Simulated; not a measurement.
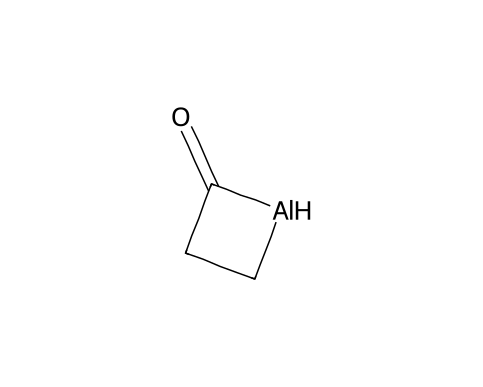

(Drawn from a calculation with the program.)

Q: Transcribe the drawing into SMILES.

A: O=[C]1C[CH2][AlH]1

Q: What is the molecular formula?

A: C3H5AlO.

The run behind this (10 atoms in its input) needed 20 s (wall time) on 2 threads of Intel Xeon Platinum 8259CL. The host was shared with other jobs. The program was a development build.
